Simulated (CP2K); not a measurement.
**PM3 run of SiH3O4 (SMILES [O][Si](O)(O)O)**

What is the vertical doublet–quartet gap of SiH3O4 at PM3? 

The calculation is run with CP2K 2026.2.

12 further runs of the same task are left out: 8 that didn't finish, 4 set aside as unsound or not needed.

## 1. Starting point

SiH3O4: 8 atoms, total charge 0, spin state doublet. As SMILES, `[O][Si](O)(O)O`. The shape is that of a PBE0-D4/def2-TZVP optimisation. This is one conformer, not always the lowest.

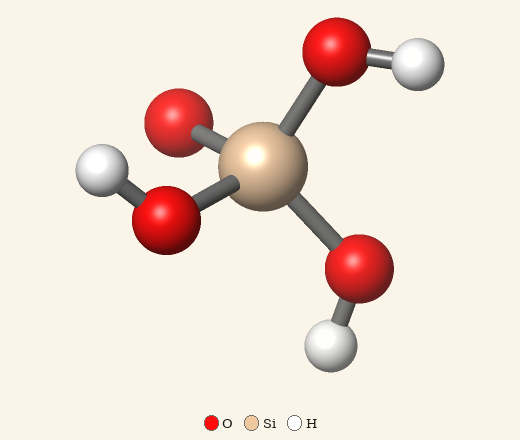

The structure, seen from a chosen angle (oxygen red, silicon light orange, hydrogen white).

## 2. The energy at PM3

The input, job.inp:

```
&global
 project job
 run_type ENERGY
 print_level MEDIUM
&end global

&force_eval
 method Quickstep
 &dft
  multiplicity 2
  spin_polarized T
  # Quickstep
  &qs
   method PM3
   eps_default 1.0E-10
   &se
    &coulomb
     cutoff [angstrom] 50
     rc_range [angstrom] 0
    &end coulomb
    &exchange
     cutoff [angstrom] 50
     rc_range [angstrom] 0
    &end exchange
   &end se
  &end qs
  # isolated system
  &poisson
   periodic NONE
   poisson_solver ANALYTIC
  &end poisson
  &scf
   scf_guess ATOMIC
   eps_scf 1.0E-07
   max_scf 150
   added_mos 8
   &diagonalization
    algorithm STANDARD
   &end diagonalization
   &mixing
    method DIRECT_P_MIXING
    alpha 0.4
   &end mixing
  &end scf
  # extra output
  &print
   &moments
    periodic F
    reference COM
    max_moment 1
   &end moments
   &mo ON
    energies T
    occupation_numbers T
    ndigits 6
    &each
     qs_scf 0
    &end each
    add_last NUMERIC
   &end mo
   &hirshfeld OFF
   &end hirshfeld
  &end print
 &end dft
 &subsys
  &cell
   abc 14.7 15.5 15.5
   periodic NONE
  &end cell
  &coord
   SCALED T
   O    0.40853741   0.54120323   0.58171290
   Si   0.49165306   0.52900323   0.51061613
   O    0.58096599   0.52087419   0.57247419
   O    0.48797279   0.61160968   0.44650645
   O    0.48685714   0.44370000   0.44992581
   H    0.59146259   0.56605484   0.61356452
   H    0.49857823   0.60090000   0.38643548
   H    0.49374830   0.38839032   0.47672581
  &end coord
 &end subsys
&end force_eval
```

Started as:

```console
$ OMP_NUM_THREADS=1 cp2k.psmp -i job.inp -o job.out
```

Log:

```text
CP2K| version string:                                       CP2K version 2026.2
[...]
 GLOBAL| Method name                                                        CP2K
[...]
 GLOBAL| Run type                                                         ENERGY
[...]
 *** WARNING in qs_environment.F:2210 :: More added MOs requested than     ***
 *** available. The full set of unoccupied MOs will be used. Use           ***
 *** 'ADDED_MOS -1' to always use all available MOs and to get rid of this ***
[...]
                             - Atoms:                                          8
[...]
                             - Spherical basis functions:                     23
[...]
 Number of electrons:                                                         16
[...]
     1 P_Mix/Diag. 0.40E+00    0.0     0.37792620       -41.6198543235 -4.16E+01
[...]
    57 DIIS/Diag.  0.14E-06    0.0     0.00000010       -47.6736823574 -3.55E-14
  *** SCF run converged in    57 steps ***
  Core-core repulsion energy [eV]:                           2201.84082281294559
  Core Hamiltonian energy [eV]:                             -2162.04265812186168
  Two-electron integral energy [eV]:                        -2674.13007034496513
  Electronic energy [eV]:                                   -3499.10769329434424
  Total energy [eV]:                                        -1297.26687048139888
  Atomic reference energy [eV]:                              1286.18619694538825
  Heat of formation [kcal/mol]:                              -255.52642233214232
[...]
 SE_DIPOLE| Moment [Debye]         -0.96740960       0.47246099       0.38962463
 SE_DIPOLE| Derivative [a.u.]       0.00000000       0.00000000       0.00000000
 ENERGY| Total FORCE_EVAL ( QS ) energy [hartree]            -47.673682357350458
[...]
```

Run time: 0.38 s. Hardware: 1 thread of Arm Neoverse V1, shared host.

## 3. The quartet

The input, calc.inp:

```
&GLOBAL
  PROJECT_NAME calc
  RUN_TYPE ENERGY
  PRINT_LEVEL MEDIUM
&END GLOBAL
&FORCE_EVAL
  METHOD QUICKSTEP
  &DFT
    CHARGE 0
    MULTIPLICITY 4
    UNRESTRICTED_KOHN_SHAM T
    &QS
      METHOD PM3
      EPS_DEFAULT 1.0E-10
      &SE
        &COULOMB
          CUTOFF [angstrom] 50
          RC_RANGE [angstrom] 0
        &END COULOMB
        &EXCHANGE
          CUTOFF [angstrom] 50
          RC_RANGE [angstrom] 0
        &END EXCHANGE
      &END SE
    &END QS
    &POISSON
      PERIODIC NONE
      POISSON_SOLVER ANALYTIC
    &END POISSON
    &SCF
      SCF_GUESS ATOMIC
      EPS_SCF 1.0E-07
      MAX_SCF 150
      ADDED_MOS 8
      &DIAGONALIZATION
        ALGORITHM STANDARD
      &END DIAGONALIZATION
      &MIXING
        METHOD DIRECT_P_MIXING
        ALPHA 0.4
      &END MIXING
    &END SCF
    &PRINT
      &MOMENTS
        PERIODIC F
        REFERENCE COM
        MAX_MOMENT 1
      &END MOMENTS
      &MO ON
        ENERGIES T
        OCCUPATION_NUMBERS T
        NDIGITS 6
        &EACH
          QS_SCF 0
        &END EACH
        ADD_LAST NUMERIC
      &END MO
      &HIRSHFELD OFF
      &END HIRSHFELD
    &END PRINT
  &END DFT
  &SUBSYS
    &CELL
      ABC [angstrom] 14.7 15.5 15.5
      PERIODIC NONE
    &END CELL
    &COORD
      SCALED T
      O    0.40853741   0.54120323   0.58171290
      Si   0.49165306   0.52900323   0.51061613
      O    0.58096599   0.52087419   0.57247419
      O    0.48797279   0.61160968   0.44650645
      O    0.48685714   0.44370000   0.44992581
      H    0.59146259   0.56605484   0.61356452
      H    0.49857823   0.60090000   0.38643548
      H    0.49374830   0.38839032   0.47672581
    &END COORD
  &END SUBSYS
&END FORCE_EVAL
```

Started as:

```console
$ OMP_NUM_THREADS=1 cp2k.psmp -i calc.inp -o calc.out
```

Log:

```text
CP2K| version string:                                       CP2K version 2026.2
[...]
 GLOBAL| Method name                                                        CP2K
[...]
 GLOBAL| Run type                                                         ENERGY
[...]
 *** WARNING in qs_environment.F:2210 :: More added MOs requested than     ***
 *** available. The full set of unoccupied MOs will be used. Use           ***
 *** 'ADDED_MOS -1' to always use all available MOs and to get rid of this ***
[...]
                             - Atoms:                                          8
[...]
                             - Spherical basis functions:                     23
[...]
 Number of electrons:                                                         17
[...]
     1 P_Mix/Diag. 0.40E+00    0.0     0.41126485       -41.6198543235 -4.16E+01
[...]
    93 DIIS/Diag.  0.10E-06    0.0     0.00000010       -47.4986679641 -2.84E-14
  *** SCF run converged in    93 steps ***
  Core-core repulsion energy [eV]:                           2201.84082281294559
  Core Hamiltonian energy [eV]:                             -2130.34350174826932
  Two-electron integral energy [eV]:                        -2728.00361542230848
  Electronic energy [eV]:                                   -3494.34530945942333
  Total energy [eV]:                                        -1292.50448664647797
  Atomic reference energy [eV]:                              1286.18619694538825
  Heat of formation [kcal/mol]:                              -145.70323341181495
[...]
 SE_DIPOLE| Moment [Debye]          0.89984088       0.27342112      -1.37584735
 SE_DIPOLE| Derivative [a.u.]       0.00000000       0.00000000       0.00000000
 ENERGY| Total FORCE_EVAL ( QS ) energy [hartree]            -47.498667964108805
[...]
```

It took 0.46 s on 1 thread of Arm Neoverse V1, shared host.

## 4. Results

Level: PM3.

```
                                        quantity            value
                           doublet: total energy     -47.67368 Eh
                          doublet: dipole moment           1.14 D
     doublet: HOMO energy (highest over α and β)        -10.71 eV
      doublet: LUMO energy (lowest over α and β)         -0.48 eV
                      doublet: heat of formation  -255.5 kcal/mol
                           quartet: total energy     -47.49867 Eh
                          quartet: dipole moment           1.67 D
     quartet: HOMO energy (highest over α and β)         -5.55 eV
      quartet: LUMO energy (lowest over α and β)         -2.25 eV
                      quartet: heat of formation  -145.7 kcal/mol
vertical energy of the quartet above the doublet         4.762 eV
```

At this shape the quartet lies 4.76 eV (460 kJ/mol) above the doublet.
